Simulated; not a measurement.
# HfH2: further runs on a relaxed guess, part 3 of 3

This session takes a relaxed cell of HfH2 and sets out to compute bands, density of states and charges, tighten the relaxation, compute its phonons and get its elastic tensor.

DFT PBE, scalar-relativistic, plane waves, PAW. The steps go on from the part before.

### Step 6. Zone-centre modes

Input file input.yaml:

```yaml
crystal:
  lattice:
    - [-1.7405900365, 1.7405900365, 2.1707024588]
    - [1.7405900365, -1.7405900365, 2.1707024588]
    - [1.7405900365, 1.7405900365, -2.1707024588]
  atoms:
    - { symbol: Hf, position: [0.5, 0.5, 0.0] }
    - { symbol: H, position: [0.25, 0.75, 0.5] }
    - { symbol: H, position: [0.75, 0.25, 0.5] }
basis:
  ecutwfc: 420
kpoints:
  mp_grid: { grid: [18, 18, 18] }
hamiltonian:
  xc: pbe
scf:
  occupations: { method: fermi_dirac, width: 0.15 }
output:
  eigenvalues: true
phonons:
  method: dfpt
  eigenvectors: true
```

Run with:

```console
$ dft run input.yaml --threads 1 --pin off --max-ram 2560MiB --backend cpu --events-out ev --progress --plain --runs-dir out
```

The log of the run (excerpt; [...] marks lines left out):

```text
Warning: RAYON_NUM_THREADS=1 ignored (pool sized by the plan → 1); use --threads N
zone centre: on kpoints.mp_grid the ground state, and the responses unless they are solved on pairs of k-points, stand on 865 of the mesh's 5832 k-points, reduced under 4 symmetry operations, with k and −k counted as one. Each operation leaves every solved displacement unchanged or reverses it
[...]
Pseudopotentials: kind: paw
[...]
  k mesh reduced under 4 symmetry operations, with k and −k counted as one. Each operation leaves every solved displacement unchanged or reverses it
  ASR residual: 6.882e-4 → 0.000e0 eV/Å²; symmetrization residual: 2.899e-7 eV/Å²
  ASR residual per site (eV/Å²): 6.88e-4 7.42e-6 7.42e-6
  Γ frequencies (cm⁻¹): 0.00 0.00 0.00 1025.36 1025.36 1106.12 1213.41 1213.41 1340.97
  non-analytic LO–TO correction: not included (Born effective charges unavailable; polar crystals: no LO–TO splitting at Γ)
```

Run time: 2.7 min. Hardware: 1 thread of Arm Neoverse V2, shared host; peak memory 1.4 GiB.

Optical levels at the zone centre, without the three acoustic modes (i: imaginary):

| cm⁻¹ | meV | modes |
| --- | --- | --- |
| 1025 | 127.1 | 2 |
| 1106 | 137.1 | 1 |
| 1213 | 150.4 | 2 |
| 1341 | 166.3 | 1 |

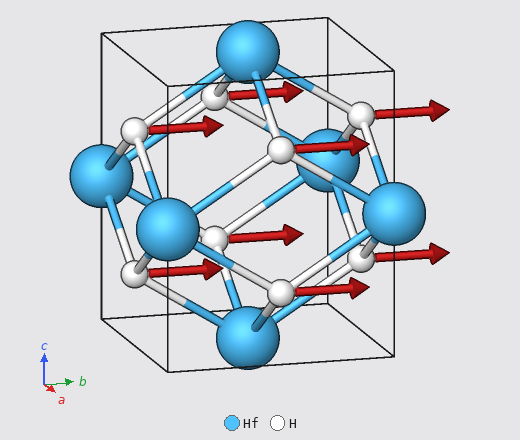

Displacements in the lowest optical mode (1025 cm⁻¹), as red arrows in proportion to each atom's move. It is one member of a degenerate level, so its direction within the level is arbitrary.

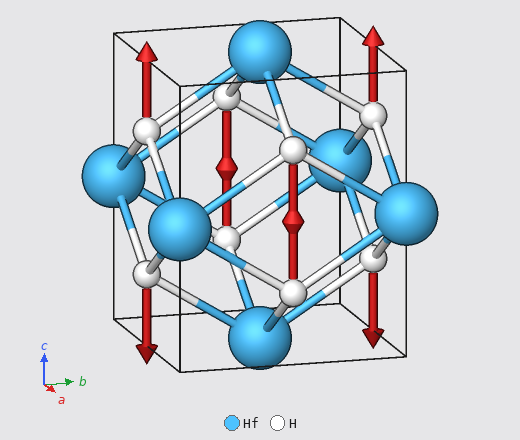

Displacements in the highest mode (1341 cm⁻¹), as red arrows in proportion to each atom's move.

### Step 7. Strained cells: the elastic tensor

input.yaml: that of step 6 with these lines changed.

```diff
@@ -18,5 +18,8 @@
 output:
+  forces: true
+  stress: true
   eigenvalues: true
-phonons:
-  method: dfpt
-  eigenvectors: true
+elastic:
+  mode: relaxed_ion
+  amplitude: 0.005
+  stencil: two_point
```

Run with:

```console
$ dft run input.yaml --threads 1 --pin off --max-ram 2560MiB --backend cpu --events-out ev --progress --plain --runs-dir out
```

The log of the run:

```text
Warning: RAYON_NUM_THREADS=1 ignored (pool sized by the plan → 1); use --threads N
band count auto-derived: 19 (N_el = 28.0; filled up to band 14; 18 by the electrons, moments and atoms)
Engine: dft, aarch64-unknown-linux-gnu
Pseudopotentials: kind: paw
Pseudopotential: Hf, paw, valence charge 26, recommended cutoff 420 eV (normal), Hf.paw
Pseudopotential: H, paw, valence charge 1, recommended cutoff 420 eV (normal), H.paw
Functional definition: PBE
  parameter kappa = 0.804
  parameter beta = 0.06672455060314922
  exchange = pbe_x(kappa = kappa, mu = beta*pi^2/3)
  correlation = pbe_c(beta = beta)
Crystal: 3 atoms, lattice volume = 26.306 Å³
Basis set: ecut = 420 eV, 519 PW (Γ), exchange–correlation on 48×48×48 points (8 copies of the dense FFT grid, shifted against one another)
Bands: 19, of which v1, the nominal top of the filled ones, is band 14 counted from 1 (13 counted from 0)
Symmetry: 16 space group operations
Space group: I4/mmm (ITA 139), of the structure as read, at distance tolerance 3.0e-5 Å
k-points: 480 of 5832
Non-local potential: Hf, projectors of the file, l = 0: 3, l = 1: 2, l = 2: 2, l = 3: 3
Non-local potential: H, projectors of the file, l = 0: 2, l = 1: 1
PAW form: soft (Blöchl's): semilocal exchange-correlation on the pseudo side does not see the compensation charge
PAW one-centre angular grid: Hf, 590 points (default); XC on 64 Gauss nodes
PAW one-centre angular grid: H, 110 points (default); XC on 64 Gauss nodes
Initial density: superposition of atomic densities (neutral atoms: chi_scale 0, normalization atom), corrected by the library's trained network
Initial wavefunctions: pseudopotential atomic-orbital guess
Functional: x = pbe(κ = 0.804, μ = 0.2195149727645171), c = pbe(β = 0.06672455060314922)
SCF iter   1: F=—  HF=-15754.544462 eV  |F-HF|=—  |Δ(HF+E_count)|=         —  Δρ=1.19e-3  dr2=1.41e-4  ethr=1.77e-3  ⟨swp⟩=4.7  Hψ=37367  notcnv=0
preconditioner: auto → Kerker (q_TF=auto, 2.757 Å⁻¹)  [metal: Δε(μ)=0.033 eV  Ē_g=19.496 eV  σ=0.150 eV  W_gap=0.06  n_scr=12 (ndim 8)  ℏωp=36.9 eV  f_vac=0.000  D(μ)=0.63/eV (n_scr^D=0)]
SCF iter   2: F=—  HF=-15754.544956 eV  |F-HF|=—  |Δ(HF+E_count)|=   4.94e-4  Δρ=6.83e-4  dr2=4.90e-5  ethr=5.02e-7  ⟨swp⟩=2.6  Hψ=20335  notcnv=0
SCF iter   3: F=—  HF=-15754.545162 eV  |F-HF|=—  |Δ(HF+E_count)|=   2.06e-4  Δρ=1.49e-4  dr2=3.90e-6  ethr=1.75e-7  ⟨swp⟩=2.0  Hψ=15212  notcnv=0
SCF iter   4: F=—  HF=-15754.545159 eV  |F-HF|=—  |Δ(HF+E_count)|=   2.73e-6  Δρ=6.27e-5  dr2=7.19e-7  ethr=1.39e-8  ⟨swp⟩=2.0  Hψ=15887  notcnv=0
SCF iter   5: F=—  HF=-15754.545158 eV  |F-HF|=—  |Δ(HF+E_count)|=   1.42e-6  Δρ=2.94e-5  dr2=1.66e-7  ethr=2.57e-9  ⟨swp⟩=2.0  Hψ=12762  notcnv=0
SCF iter   6: F=—  HF=-15754.545158 eV  |F-HF|=—  |Δ(HF+E_count)|=   2.43e-7  Δρ=5.16e-6  dr2=5.98e-9  ethr=5.92e-10  ⟨swp⟩=1.6  Hψ=10094  notcnv=0
SCF iter   7: F=—  HF=-15754.545158 eV  |F-HF|=—  |Δ(HF+E_count)|=  7.60e-10  Δρ=7.70e-7  dr2=1.49e-10  ethr=2.14e-11  ⟨swp⟩=2.8  Hψ=15577  notcnv=0
SCF iter   8: F=—  HF=-15754.545158 eV  |F-HF|=—  |Δ(HF+E_count)|=  9.09e-12  Δρ=1.95e-7  dr2=9.89e-12  ethr=5.31e-13 (applied; sched 1.00e-12)  ⟨swp⟩=1.8  Hψ=10700  notcnv=0
SCF iter   9: F=—  HF=-15754.545158 eV  |F-HF|=—  |Δ(HF+E_count)|=  1.82e-12  Δρ=6.33e-8  dr2=9.91e-13  ethr=3.53e-14 (applied; sched 1.00e-12)  ⟨swp⟩=2.3  Hψ=14879  notcnv=0  defer=1
SCF iter  10: F=-15754.545158 eV  HF=-15754.545158 eV  |F-HF|=3.64e-12  |Δ(HF+E_count)|=  3.64e-12  Δρ=7.04e-9  dr2=8.89e-15  ethr=1.00e-12  ⟨swp⟩=4.9  Hψ=34702  notcnv=0
SCF 1 converged in 10 iterations: F = -15754.545158 eV  dr2 = 8.89e-15
Crystal: 3 atoms, lattice volume = 26.174 Å³
Symmetry: 8 space group operations
k-points: 865 of 5832
Initial density: handed on by an earlier stage of this run
Initial wavefunctions: pseudopotential atomic-orbital guess (no wavefunctions were taken with the density)
iter 1 solved again at ethr=2.10e-4 eV; its pass at ethr=3.10e-3 eV (dr2=5.88e-2 eV) is discarded
SCF iter   1: F=—  HF=-15754.573706 eV  |F-HF|=—  |Δ(HF+E_count)|=         —  Δρ=2.05e-2  dr2=5.86e-2  ethr=2.10e-4  ⟨swp⟩=1.0  Hψ=89997  notcnv=0
preconditioner: auto → Kerker (q_TF=auto, 2.759 Å⁻¹)  [metal: Δε(μ)=0.012 eV  Ē_g=19.265 eV  σ=0.150 eV  W_gap=0.02  n_scr=12 (ndim 8)  ℏωp=37.0 eV  f_vac=0.000  D(μ)=0.63/eV (n_scr^D=0)]
SCF iter   2: F=—  HF=-15754.552472 eV  |F-HF|=—  |Δ(HF+E_count)|=   2.12e-2  Δρ=9.53e-3  dr2=1.37e-2  ethr=2.09e-4  ⟨swp⟩=2.4  Hψ=28535  notcnv=0
SCF iter   3: F=—  HF=-15754.546088 eV  |F-HF|=—  |Δ(HF+E_count)|=   6.38e-3  Δρ=2.92e-3  dr2=1.93e-3  ethr=4.88e-5  ⟨swp⟩=2.0  Hψ=26380  notcnv=0
SCF iter   4: F=—  HF=-15754.544414 eV  |F-HF|=—  |Δ(HF+E_count)|=   1.67e-3  Δρ=9.35e-4  dr2=1.67e-4  ethr=6.88e-6  ⟨swp⟩=2.0  Hψ=28627  notcnv=0
SCF iter   5: F=—  HF=-15754.544631 eV  |F-HF|=—  |Δ(HF+E_count)|=   2.17e-4  Δρ=2.03e-4  dr2=1.14e-5  ethr=5.95e-7  ⟨swp⟩=2.0  Hψ=28717  notcnv=0
SCF iter   6: F=—  HF=-15754.544635 eV  |F-HF|=—  |Δ(HF+E_count)|=   4.99e-6  Δρ=5.06e-5  dr2=7.75e-7  ethr=4.09e-8  ⟨swp⟩=2.0  Hψ=28579  notcnv=0
SCF iter   7: F=—  HF=-15754.544635 eV  |F-HF|=—  |Δ(HF+E_count)|=   4.94e-7  Δρ=1.48e-5  dr2=6.53e-8  ethr=2.77e-9  ⟨swp⟩=2.0  Hψ=28051  notcnv=0
SCF iter   8: F=—  HF=-15754.544635 eV  |F-HF|=—  |Δ(HF+E_count)|=   1.21e-8  Δρ=2.62e-6  dr2=1.14e-9  ethr=2.33e-10  ⟨swp⟩=2.1  Hψ=24691  notcnv=0
SCF iter   9: F=—  HF=-15754.544635 eV  |F-HF|=—  |Δ(HF+E_count)|=  2.87e-10  Δρ=4.68e-7  dr2=3.47e-11  ethr=4.08e-12  ⟨swp⟩=2.0  Hψ=27600  notcnv=0
SCF iter  10: F=—  HF=-15754.544635 eV  |F-HF|=—  |Δ(HF+E_count)|=  1.82e-11  Δρ=7.29e-8  dr2=7.39e-13  ethr=1.24e-13 (applied; sched 1.00e-12)  ⟨swp⟩=2.0  Hψ=21081  notcnv=0
SCF iter  11: F=-15754.544635 eV  HF=-15754.544635 eV  |F-HF|=3.64e-12  |Δ(HF+E_count)|=  5.46e-12  Δρ=1.48e-8  dr2=4.47e-14  ethr=1.00e-12  ⟨swp⟩=4.9  Hψ=60937  notcnv=0
SCF 2 converged in 11 iterations: F = -15754.544635 eV  dr2 = 4.47e-14
relax step   1: F+E_penalty+E_count = -15754.54463499 eV  Δ(F+E_penalty+E_count) = +0.000e0 eV  max|allowed force component| = 2.016e-2 eV/Å  Δτ_max = 0.0000 Å  (11 SCF iters, accepted)
Initial wavefunctions: those handed on with the density
iter 1 solved again at ethr=1.09e-6 eV; its pass at ethr=3.10e-3 eV (dr2=3.06e-4 eV) is discarded
SCF iter   1: F=—  HF=-15754.544531 eV  |F-HF|=—  |Δ(HF+E_count)|=         —  Δρ=1.16e-3  dr2=3.08e-4  ethr=1.09e-6  ⟨swp⟩=1.0  Hψ=70484  notcnv=0
preconditioner: auto → Kerker (q_TF=auto, 2.759 Å⁻¹)  [metal: Δε(μ)=0.005 eV  Ē_g=19.520 eV  σ=0.150 eV  W_gap=0.01  n_scr=12 (ndim 8)  ℏωp=37.0 eV  f_vac=0.000  D(μ)=0.63/eV (n_scr^D=0)]
SCF iter   2: F=—  HF=-15754.544477 eV  |F-HF|=—  |Δ(HF+E_count)|=   5.36e-5  Δρ=7.25e-4  dr2=1.36e-4  ethr=1.09e-6  ⟨swp⟩=1.0  Hψ=16434  notcnv=0
SCF iter   3: F=—  HF=-15754.544427 eV  |F-HF|=—  |Δ(HF+E_count)|=   4.97e-5  Δρ=9.59e-5  dr2=1.30e-6  ethr=4.85e-7  ⟨swp⟩=2.0  Hψ=19027  notcnv=0
SCF iter   4: F=—  HF=-15754.544432 eV  |F-HF|=—  |Δ(HF+E_count)|=   4.88e-6  Δρ=1.43e-5  dr2=3.00e-8  ethr=4.63e-9  ⟨swp⟩=2.0  Hψ=23344  notcnv=0
SCF iter   5: F=—  HF=-15754.544432 eV  |F-HF|=—  |Δ(HF+E_count)|=   1.98e-8  Δρ=3.41e-6  dr2=1.44e-9  ethr=1.07e-10  ⟨swp⟩=2.0  Hψ=26446  notcnv=0
SCF iter   6: F=—  HF=-15754.544432 eV  |F-HF|=—  |Δ(HF+E_count)|=   1.40e-9  Δρ=1.93e-6  dr2=5.60e-10  ethr=5.14e-12  ⟨swp⟩=2.7  Hψ=30330  notcnv=0
SCF iter   7: F=—  HF=-15754.544432 eV  |F-HF|=—  |Δ(HF+E_count)|=   1.20e-9  Δρ=3.24e-7  dr2=1.29e-11  ethr=2.00e-12  ⟨swp⟩=2.4  Hψ=29165  notcnv=0
SCF iter   8: F=—  HF=-15754.544432 eV  |F-HF|=—  |Δ(HF+E_count)|=  1.09e-11  Δρ=4.97e-8  dr2=3.61e-13  ethr=4.61e-14 (applied; sched 1.00e-12)  ⟨swp⟩=2.1  Hψ=25427  notcnv=0  defer=1
SCF iter   9: F=-15754.544432 eV  HF=-15754.544432 eV  |F-HF|=7.28e-12  |Δ(HF+E_count)|=    0.00e0  Δρ=7.58e-9  dr2=6.17e-15  ethr=1.00e-12  ⟨swp⟩=4.7  Hψ=59028  notcnv=0
SCF 3 converged in 9 iterations: F = -15754.544432 eV  dr2 = 6.17e-15
relax step   2: F+E_penalty+E_count = -15754.54443225 eV  Δ(F+E_penalty+E_count) = +2.027e-4 eV  max|allowed force component| = 4.205e-2 eV/Å  Δτ_max = 0.0093 Å  (9 SCF iters, rejected (line search))
SCF iter   1: F=—  HF=-15754.544736 eV  |F-HF|=—  |Δ(HF+E_count)|=         —  Δρ=7.87e-4  dr2=1.41e-4  ethr=5.03e-6  ⟨swp⟩=4.9  Hψ=50556  notcnv=0
preconditioner: auto → Kerker (q_TF=auto, 2.759 Å⁻¹)  [metal: Δε(μ)=0.004 eV  Ē_g=19.520 eV  σ=0.150 eV  W_gap=0.01  n_scr=12 (ndim 8)  ℏωp=37.0 eV  f_vac=0.000  D(μ)=0.63/eV (n_scr^D=0)]
SCF iter   2: F=—  HF=-15754.544711 eV  |F-HF|=—  |Δ(HF+E_count)|=   2.46e-5  Δρ=4.90e-4  dr2=6.22e-5  ethr=5.03e-7  ⟨swp⟩=1.0  Hψ=23356  notcnv=0
SCF iter   3: F=—  HF=-15754.544697 eV  |F-HF|=—  |Δ(HF+E_count)|=   1.42e-5  Δρ=6.42e-5  dr2=5.51e-7  ethr=2.22e-7  ⟨swp⟩=2.0  Hψ=19027  notcnv=0
SCF iter   4: F=—  HF=-15754.544696 eV  |F-HF|=—  |Δ(HF+E_count)|=   1.38e-6  Δρ=9.77e-6  dr2=1.68e-8  ethr=1.97e-9  ⟨swp⟩=2.0  Hψ=22416  notcnv=0
SCF iter   5: F=—  HF=-15754.544696 eV  |F-HF|=—  |Δ(HF+E_count)|=   7.85e-9  Δρ=2.06e-6  dr2=4.54e-10  ethr=6.01e-11  ⟨swp⟩=2.1  Hψ=23692  notcnv=0
SCF iter   6: F=—  HF=-15754.544696 eV  |F-HF|=—  |Δ(HF+E_count)|=  6.15e-10  Δρ=4.09e-7  dr2=2.58e-11  ethr=1.62e-12  ⟨swp⟩=2.0  Hψ=26681  notcnv=0
SCF iter   7: F=—  HF=-15754.544696 eV  |F-HF|=—  |Δ(HF+E_count)|=  4.37e-11  Δρ=2.31e-7  dr2=6.65e-12  ethr=9.21e-14 (applied; sched 1.00e-12)  ⟨swp⟩=2.7  Hψ=30519  notcnv=0
SCF iter   8: F=—  HF=-15754.544696 eV  |F-HF|=—  |Δ(HF+E_count)|=  5.46e-12  Δρ=6.55e-8  dr2=5.98e-13  ethr=2.37e-14 (applied; sched 1.00e-12)  ⟨swp⟩=2.0  Hψ=27711  notcnv=0
SCF iter   9: F=-15754.544696 eV  HF=-15754.544696 eV  |F-HF|=3.64e-12  |Δ(HF+E_count)|=  1.82e-12  Δρ=8.10e-9  dr2=9.35e-15  ethr=1.00e-12  ⟨swp⟩=5.0  Hψ=63410  notcnv=0
SCF 4 converged in 9 iterations: F = -15754.544696 eV  dr2 = 9.35e-15
relax step   3: F+E_penalty+E_count = -15754.54469554 eV  Δ(F+E_penalty+E_count) = -6.056e-5 eV  max|allowed force component| = 3.281e-7 eV/Å  Δτ_max = 0.0030 Å  (9 SCF iters, accepted)
[... from here on, the SCF cycles and remarks between the steps are left out ...]
relax step   1: F+E_penalty+E_count = -15754.54464721 eV  Δ(F+E_penalty+E_count) = +0.000e0 eV  max|allowed force component| = 1.924e-2 eV/Å  Δτ_max = 0.0000 Å  (11 SCF iters, accepted)
relax step   2: F+E_penalty+E_count = -15754.54470312 eV  Δ(F+E_penalty+E_count) = -5.591e-5 eV  max|allowed force component| = 2.790e-4 eV/Å  Δτ_max = 0.0029 Å  (8 SCF iters, accepted)
relax step   3: F+E_penalty+E_count = -15754.54470313 eV  Δ(F+E_penalty+E_count) = -1.176e-8 eV  max|allowed force component| = 2.601e-8 eV/Å  Δτ_max = 0.0000 Å  (6 SCF iters, accepted)
relax step   1: F+E_penalty+E_count = -15754.54501060 eV  Δ(F+E_penalty+E_count) = +0.000e0 eV  max|allowed force component| = 2.040e-2 eV/Å  Δτ_max = 0.0000 Å  (10 SCF iters, accepted)
relax step   2: F+E_penalty+E_count = -15754.54498661 eV  Δ(F+E_penalty+E_count) = +2.399e-5 eV  max|allowed force component| = 2.339e-2 eV/Å  Δτ_max = 0.0080 Å  (10 SCF iters, rejected (line search))
relax step   3: F+E_penalty+E_count = -15754.54508680 eV  Δ(F+E_penalty+E_count) = -7.620e-5 eV  max|allowed force component| = 2.383e-4 eV/Å  Δτ_max = 0.0037 Å  (8 SCF iters, accepted)
relax step   4: F+E_penalty+E_count = -15754.54508680 eV  Δ(F+E_penalty+E_count) = -6.352e-9 eV  max|allowed force component| = 1.203e-4 eV/Å  Δτ_max = 0.0001 Å  (7 SCF iters, accepted)
relax step   5: F+E_penalty+E_count = -15754.54508681 eV  Δ(F+E_penalty+E_count) = -2.112e-9 eV  max|allowed force component| = 2.111e-5 eV/Å  Δτ_max = 0.0000 Å  (5 SCF iters, accepted)
relax step   1: F+E_penalty+E_count = -15754.54501060 eV  Δ(F+E_penalty+E_count) = +0.000e0 eV  max|allowed force component| = 2.040e-2 eV/Å  Δτ_max = 0.0000 Å  (10 SCF iters, accepted)
relax step   2: F+E_penalty+E_count = -15754.54508679 eV  Δ(F+E_penalty+E_count) = -7.619e-5 eV  max|allowed force component| = 3.295e-4 eV/Å  Δτ_max = 0.0037 Å  (8 SCF iters, accepted)
SCF iter   1: F=—  HF=-15754.545079 eV  |F-HF|=—  |Δ(HF+E_count)|=         —  Δρ=6.15e-6  dr2=8.67e-9  ethr=3.22e-10  ⟨swp⟩=4.9  Hψ=118008  notcnv=0
SCF iter   2: F=—  HF=-15754.545087 eV  |F-HF|=—  |Δ(HF+E_count)|=   7.45e-6  Δρ=3.84e-6  dr2=3.83e-9  ethr=3.09e-11  ⟨swp⟩=2.0  Hψ=45668  notcnv=0
SCF iter   3: F=—  HF=-15754.545087 eV  |F-HF|=—  |Δ(HF+E_count)|=   1.40e-9  Δρ=5.60e-7  dr2=4.29e-11  ethr=1.37e-11  ⟨swp⟩=2.0  Hψ=34107  notcnv=0
SCF iter   4: F=—  HF=-15754.545087 eV  |F-HF|=—  |Δ(HF+E_count)|=  1.64e-11  Δρ=2.19e-7  dr2=7.09e-12  ethr=1.53e-13 (applied; sched 1.00e-12)  ⟨swp⟩=2.1  Hψ=37877  notcnv=0
SCF iter   5: F=—  HF=-15754.545087 eV  |F-HF|=—  |Δ(HF+E_count)|=  3.64e-12  Δρ=4.66e-8  dr2=3.46e-13  ethr=2.53e-14 (applied; sched 1.00e-12)  ⟨swp⟩=2.0  Hψ=46286  notcnv=0  defer=1
SCF iter   6: F=-15754.545087 eV  HF=-15754.545087 eV  |F-HF|=3.64e-12  |Δ(HF+E_count)|=  7.28e-12  Δρ=2.95e-8  dr2=6.76e-14  ethr=1.00e-12  ⟨swp⟩=5.3  Hψ=118762  notcnv=0
SCF 20 converged in 6 iterations: F = -15754.545087 eV  dr2 = 6.76e-14
relax step   3: F+E_penalty+E_count = -15754.54508681 eV  Δ(F+E_penalty+E_count) = -1.629e-8 eV  max|allowed force component| = 1.875e-6 eV/Å  Δτ_max = 0.0000 Å  (6 SCF iters, accepted)
iter 1 solved again at ethr=1.00e-12 eV; its pass at ethr=3.10e-3 eV (dr2=1.24e-11 eV) is discarded
SCF iter   1: F=—  HF=-15754.545079 eV  |F-HF|=—  |Δ(HF+E_count)|=         —  Δρ=3.60e-7  dr2=1.24e-11  ethr=1.00e-12  ⟨swp⟩=2.0  Hψ=137318  notcnv=0
SCF iter   2: F=—  HF=-15754.545087 eV  |F-HF|=—  |Δ(HF+E_count)|=   7.45e-6  Δρ=1.64e-7  dr2=2.26e-12  ethr=4.45e-14 (applied; sched 1.00e-12)  ⟨swp⟩=3.0  Hψ=57701  notcnv=0
SCF iter   3: F=—  HF=-15754.545087 eV  |F-HF|=—  |Δ(HF+E_count)|=  3.64e-12  Δρ=1.16e-7  dr2=1.15e-12  ethr=8.07e-15 (applied; sched 1.00e-12)  ⟨swp⟩=1.0  Hψ=29467  notcnv=0
SCF iter   4: F=-15754.545087 eV  HF=-15754.545087 eV  |F-HF|=1.82e-12  |Δ(HF+E_count)|=  1.82e-12  Δρ=2.75e-8  dr2=8.03e-14  ethr=1.00e-12  ⟨swp⟩=3.7  Hψ=115872  notcnv=0
SCF 21 converged in 4 iterations: F = -15754.545087 eV  dr2 = 8.03e-14
iter 1 solved again at ethr=1.14e-7 eV; its pass at ethr=3.10e-3 eV (dr2=3.20e-5 eV) is discarded
SCF iter   1: F=—  HF=-15754.545149 eV  |F-HF|=—  |Δ(HF+E_count)|=         —  Δρ=4.76e-4  dr2=4.07e-5  ethr=1.14e-7  ⟨swp⟩=2.1  Hψ=83665  notcnv=0
preconditioner: auto → Kerker (q_TF=auto, 2.757 Å⁻¹)  [metal: Δε(μ)=0.011 eV  Ē_g=19.501 eV  σ=0.150 eV  W_gap=0.02  n_scr=12 (ndim 8)  ℏωp=36.9 eV  f_vac=0.000  D(μ)=0.63/eV (n_scr^D=0)]
SCF iter   2: F=—  HF=-15754.545152 eV  |F-HF|=—  |Δ(HF+E_count)|=   3.04e-6  Δρ=2.95e-4  dr2=1.77e-5  ethr=1.14e-7  ⟨swp⟩=1.0  Hψ=16434  notcnv=0
SCF iter   3: F=—  HF=-15754.545148 eV  |F-HF|=—  |Δ(HF+E_count)|=   4.06e-6  Δρ=3.52e-5  dr2=2.07e-7  ethr=6.31e-8  ⟨swp⟩=1.6  Hψ=17219  notcnv=0
SCF iter   4: F=—  HF=-15754.545147 eV  |F-HF|=—  |Δ(HF+E_count)|=   1.13e-6  Δρ=8.20e-6  dr2=8.35e-9  ethr=7.38e-10  ⟨swp⟩=2.0  Hψ=27258  notcnv=0
SCF iter   5: F=—  HF=-15754.545147 eV  |F-HF|=—  |Δ(HF+E_count)|=   1.42e-9  Δρ=4.52e-6  dr2=2.84e-9  ethr=2.98e-11  ⟨swp⟩=2.5  Hψ=30131  notcnv=0
SCF iter   6: F=—  HF=-15754.545147 eV  |F-HF|=—  |Δ(HF+E_count)|=   3.10e-9  Δρ=1.64e-6  dr2=3.39e-10  ethr=1.02e-11  ⟨swp⟩=2.0  Hψ=28573  notcnv=0
SCF iter   7: F=—  HF=-15754.545147 eV  |F-HF|=—  |Δ(HF+E_count)|=  1.60e-10  Δρ=3.13e-7  dr2=1.62e-11  ethr=1.21e-12  ⟨swp⟩=2.0  Hψ=27424  notcnv=0
SCF iter   8: F=—  HF=-15754.545147 eV  |F-HF|=—  |Δ(HF+E_count)|=  7.28e-12  Δρ=3.49e-8  dr2=1.79e-13  ethr=5.77e-14 (applied; sched 1.00e-12)  ⟨swp⟩=2.0  Hψ=25809  notcnv=0  defer=1
SCF iter   9: F=-15754.545147 eV  HF=-15754.545147 eV  |F-HF|=0.00e0  |Δ(HF+E_count)|=    0.00e0  Δρ=5.77e-9  dr2=3.16e-15  ethr=1.00e-12  ⟨swp⟩=4.7  Hψ=58894  notcnv=0
SCF 22 converged in 9 iterations: F = -15754.545147 eV  dr2 = 3.16e-15
iter 1 solved again at ethr=1.65e-11 eV; its pass at ethr=3.10e-3 eV (dr2=4.63e-9 eV) is discarded
SCF iter   1: F=—  HF=-15754.545140 eV  |F-HF|=—  |Δ(HF+E_count)|=         —  Δρ=6.87e-6  dr2=5.10e-9  ethr=1.65e-11  ⟨swp⟩=3.7  Hψ=96751  notcnv=0
SCF iter   2: F=—  HF=-15754.545147 eV  |F-HF|=—  |Δ(HF+E_count)|=   7.47e-6  Δρ=4.15e-6  dr2=1.91e-9  ethr=1.65e-11  ⟨swp⟩=2.0  Hψ=27755  notcnv=0
Step cancelled. What follows is not a result of the run: it is the report of the last solve that finished, which converged after 9 SCF iterations.
Free energy (F): -15754.545147 eV
Harris-Foulkes:  -15754.545147 eV  (|F-HF|=0.00e0)
Internal energy: -15754.496720 eV  (E = F + TS)
E sigma→0 (E₀):  -15754.520934 eV
Entropy (-TS):   -0.048427 eV (-16.142 meV/atom)
Fermi energy:    18.374856 eV
--- Per-component energies (eV) ---
  E_band       = -2.769029
  E_kinetic    = 452.571850
  E_local      = -5345.029573  (includes V_loc(G=0)·N_el)
  E_nonlocal   = -1241.799082
  E_hartree    = 2499.108866
  E_xc         = -318.901901
  E_vxc        = -290.904648  (∫ρ·V_xc dr)
  E_paw        = -6927.659970  (= ΣΔE_a)
  E_vpaw       = 1424.177215  (= ΣTr[D̂ρ^β])
  E_aug_tail   = -0.002521  (compensation charges beyond the density's cutoff)
  E_ewald      = -4872.784389
  E_smearing   = -0.048427  (= −TS)
  E_closure    = 0.000000  (closes the sum)
  Σ components = -15754.545147   (vs F -15754.545147, Δ=0.00e0)
--- Forces (eV/Å), atoms counted from 1 ---
  atom   1  Hf     0.00000000     0.00000000    -0.00000000
  atom   2  H     -0.00000000    -0.00000000    -0.00000000
  atom   3  H     -0.00000000     0.00000000     0.00000000
  max |Σ_I F_I| component: 3.25e-19 eV/Å
--- Stress (GPa, compression-positive) ---
       -0.000438       0.048950       0.000000
        0.048950      -0.000438      -0.000000
        0.000000      -0.000000       0.005305
  P = ⅓ Tr σ = 0.0015 GPa (0.015 kbar)
End of that report.
Error: SIGTERM received: cancelled by the caller after 2 completed SCF iterations
```

Run time: 8.8 min. Hardware: 1 thread of Arm Neoverse V2, shared host.

It was stopped at the time limit.

### Step 8. Results

What follows sums up all 3 parts.

| quantity | value |
| --- | --- |
| gap | none (metal) |
| states at the Fermi level | 0.47 per eV per cell |
| Bader charges | Hf +1.50, H -0.75 e |
| optical modes at Γ | 1025 to 1341 cm⁻¹ |

**Reading.** Bands cross the Fermi level: a metal at this level of theory. Of the projected weight within 0.25 eV of the Fermi level, the largest part is Hf 5d (98 %). Charge transfer between the atoms is strong (Bader charges up to 1.5 e). No zone-centre mode is imaginary. That tests stability at Γ alone. Spin-orbit coupling is left out, which matters for the bands of Hf. In a metal such response values depend on mesh and smearing, which were not converged here.
